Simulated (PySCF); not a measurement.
**C$_{7}$H$_{9}$AlO: density, localisation and related maps**

Input file:

```
{"job": {"kind": "nmr", "xc": "PBE0", "basis": "pcSseg-1"}, "charge": 0, "multiplicity": 1}
C     -3.011153     1.076847    -0.536799
C     -1.743740     1.186598    -0.136305
Al    -0.595535    -0.439825    -0.238364
C     -1.397508    -2.153901    -0.852431
C      1.313352    -0.415582     0.241267
C      2.637935    -0.641554     0.511670
C      3.201212     0.583279     0.940146
C      2.194704     1.498696     0.910573
O      1.062043     0.921278     0.496100
H     -3.402944     0.137262    -0.902680
H     -3.716829     1.898740    -0.523128
H     -1.423300     2.168013     0.218869
H     -2.338180    -2.388144    -0.348198
H     -1.617134    -2.159759    -1.923134
H     -0.716249    -2.990798    -0.667214
H      3.154131    -1.576613     0.415130
H      4.218831     0.756786     1.229919
H      2.171606     2.544996     1.152922
```

Launched as:

```sh
OMP_NUM_THREADS=1 python probes_run.py task.json out
```

Geometry: GFN2-xTB.

The calculation used PySCF, PBE0/pcSseg-1, SCF density, gas phase, non-relativistic.

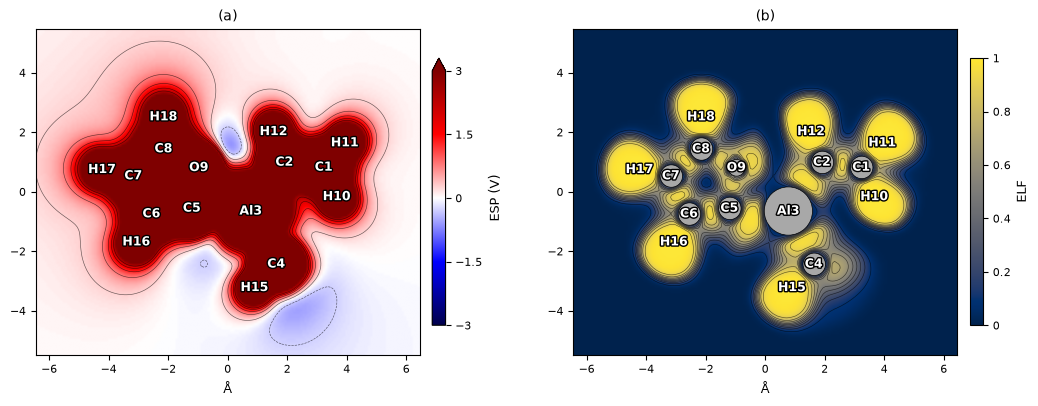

Figure 1. (a) molecular electrostatic potential; (b) electron localisation function on the plane of atoms Al3, C5 and O9. Grey discs cover the atomic cores in the ELF map.

**What does the map show?**

The section cuts through C, Al, O and H sites.
C–C (1.33 Å): the ELF peaks at about 0.95 between the atoms (a multiple bond).
C–O (1.34 Å): the ELF peaks at about 0.90 between the atoms: a shared but strongly polarised pair.
C–Al (1.97 Å): the ELF peaks at about 0.95 between the atoms (a shared but strongly polarised pair).
Al–O (2.27 Å): the ELF is about 0.15 at the midpoint.
C–H (1.07 Å): the ELF climbs to about 1 towards the hydrogen, as it does in any bond to H (a covalent bond by its length).
In this plane, outside the dense part of the molecule, the potential is most negative (−0.6 V) near O9.

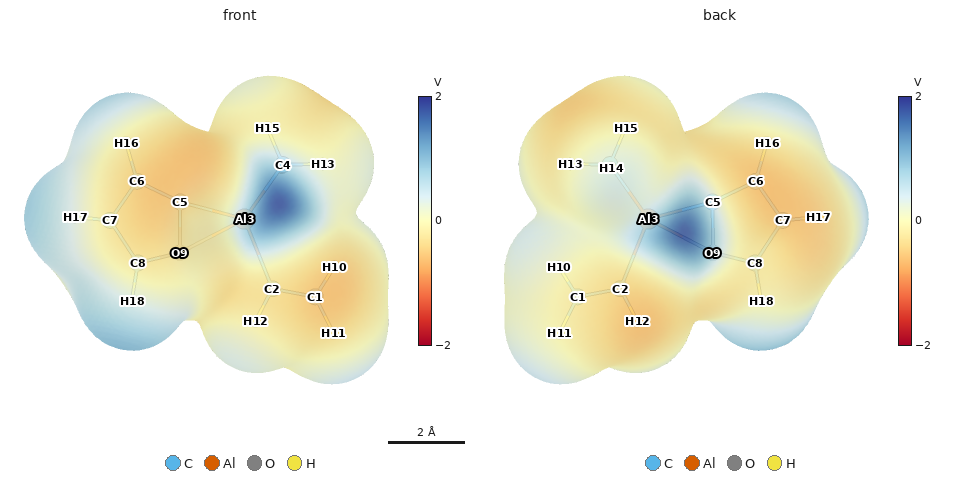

Figure 2. The molecular electrostatic potential painted on the density surface at 0.001 e/bohr³, seen from the front and from behind; red is negative and blue positive.

**Where is the surface potential most negative and most positive?**

The most negative region (about −0.6 V, or −14 kcal/mol for a unit charge) lies over the π face of the C atoms, the most positive (about +1.7 V, or +39 kcal/mol for a unit charge) over Al3.

**How polar is the molecule by this calculation?**

Its dipole moment is 1.10 D.

Timing: the PBE0/pcSseg-1 NMR shielding run behind this (18 atoms in its input) needed 57 s on one thread of Arm Neoverse V1, with a peak memory of 0.92 GiB. The host was shared with other jobs.
